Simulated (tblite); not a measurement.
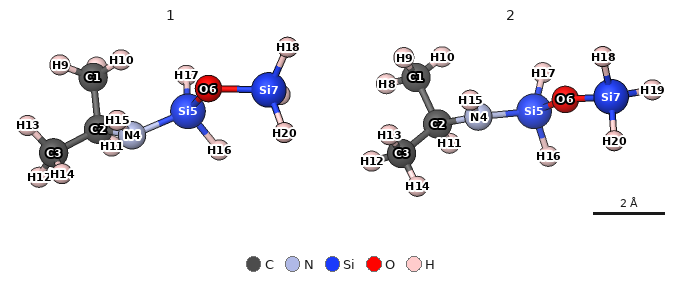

Two geometries of C₃H₁₃NOSi₂, drawn at one scale. One is the start of a relaxation, the other its converged end. The picture is a ball-and-stick view, seen at a tilt.

Level of theory: tblite, GFN2-xTB geometry optimisation, gas phase. 

Which one is relaxed?

Answer. Structure 2 is the relaxed one. The energy falls by 35.9 kcal/mol in 166 geometry steps. H8 moves most after the best rigid fit: 1.52 Å. Largest moves by element: H 1.52 Å, O 0.88 Å, N 0.61 Å, C 0.54 Å, Si 0.52 Å. Among the contacts that change: Si5–Si7 2.738 → 3.172 Å, O6–Si7 1.727 → 1.610 Å, Si5–O6 1.715 → 1.621 Å, N4–Si5 1.771 → 1.708 Å. Among the angles between lasting bonds that change: Si5–O6–Si7 105.3° → 158.2°, C2–N4–Si5 113.8° → 124.0°, Si5–N4–H15 111.7° → 118.4°. Among other motions, groups turn about C1–C2 by about 50°, C2–C3 by about 45°.

Time and hardware: the GFN2-xTB geometry optimisation behind this (20 atoms in its input) needed 1.4 s (wall time) on one thread of Arm Neoverse V1, with a peak memory of 0.18 GiB. The host was shared, so the time is rough.
